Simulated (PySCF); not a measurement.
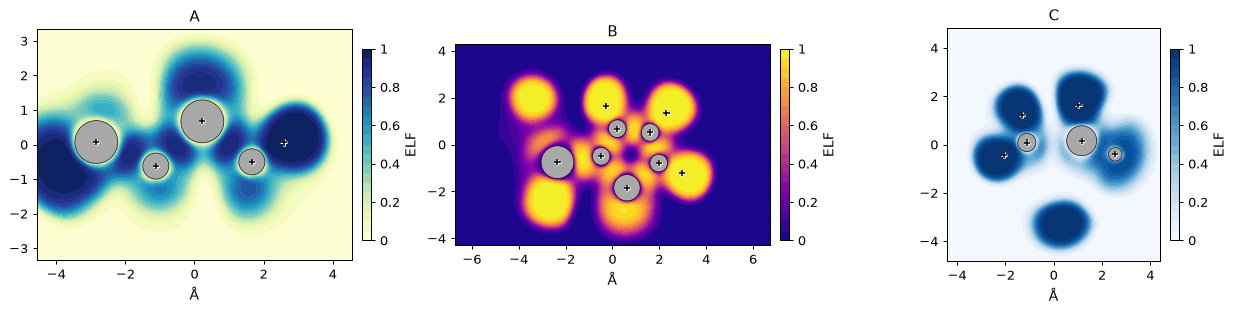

The ELF of 3 systems, each on a plane through atoms (crosses mark nuclei in the plane; grey discs cover the cores).

Level of theory: PySCF 2.14.0, PBE0/pcSseg-1, SCF density, gas phase, non-relativistic.

System 1: C3H10P2, the plane of atoms P2, C4 and P5. Geometry: GFN2-xTB.

```xyz
15

C    -1.5499   -1.0556   -0.6973
P     0.1768   -0.3923   -0.7684
C    -0.2484    1.4073   -0.8133
C     0.5514   -0.5502    1.0538
P     2.2731   -0.0344    1.5223
H    -2.1320   -0.5641    0.0819
H    -2.0268   -0.8940   -1.6624
H    -1.5163   -2.1266   -0.5059
H     0.6587    2.0023   -0.7250
H    -0.9375    1.6708   -0.0112
H    -0.7074    1.6276   -1.7757
H    -0.1669    0.0138    1.6589
H     0.4594   -1.6074    1.3271
H     2.2662    1.1831    0.8415
H     2.8950   -0.6725    0.4517
```

System 2: C3H9OPSi, the plane of atoms O1, P2 and H7. Geometry: GFN2-xTB, normal-mode sample at 300 K.

```xyz
15

O    -0.8301   -0.1477    2.5183
P    -0.9889    0.2567    1.0861
C    -1.2709   -0.8884   -0.2810
C    -0.5200    0.2517   -1.1382
C     0.4035    0.8206   -0.0087
Si    1.9641   -0.1586    0.2811
H    -1.9337    1.3723    0.7956
H    -2.3107   -1.1364   -0.5693
H    -0.5471   -1.7790   -0.1202
H    -1.2652    1.0589   -1.4456
H    -0.0236   -0.1496   -2.0140
H     0.4917    1.8877   -0.1585
H     2.6360    0.3651    1.4899
H     1.7361   -1.6125    0.6272
H     2.6257   -0.0722   -1.1193
```

System 3: C4H10P2SSi2, the plane of atoms S9, C8 and H19. Geometry: GFN2-xTB.

```xyz
19

P     2.0526   -1.2922   -1.5113
Si    2.5096   -0.2920    0.4486
Si    0.7879    1.2455    0.8451
P     0.8306    2.9106   -0.6774
C    -0.8579    0.3365    0.7501
C    -1.5206   -0.0860   -0.3672
C    -2.7069   -0.7965   -0.0912
C    -2.9348   -0.9185    1.2421
S    -1.7070   -0.1660    2.1788
H     0.9690   -2.0071   -1.0347
H     2.9127   -2.3571   -1.3291
H     3.8227    0.3333    0.2586
H     2.6691   -1.2720    1.5318
H     0.8273    1.9023    2.1596
H     1.1342    2.0757   -1.7392
H    -0.5217    2.8757   -0.9640
H    -1.1648    0.1133   -1.3644
H    -3.3579   -1.1954   -0.8490
H    -3.7538   -1.4009    1.7379
```

### Match each panel to its system.

Panel A is system 1, C3H10P2: the plane holds C, P and H. C–P (1.85 Å): the ELF peaks at about 0.95 between the atoms; a shared electron pair. Panel B is system 3, C4H10P2SSi2: the plane holds Si, C, S and H. C–C (1.36 Å): the ELF peaks at about 0.95 between the atoms; a covalent bond. Panel C is system 2, C3H9OPSi: the plane holds O, P, C and H. P–O (1.50 Å): the ELF peaks at about 0.80 between the atoms, as expected for a polar covalent bond.

Cost: 3 timed runs behind this (PBE0/pcSseg-1 NMR shielding; inputs of 15 to 19 atoms) took 55 to 66 s of wall time each, on one thread (processor not recorded).
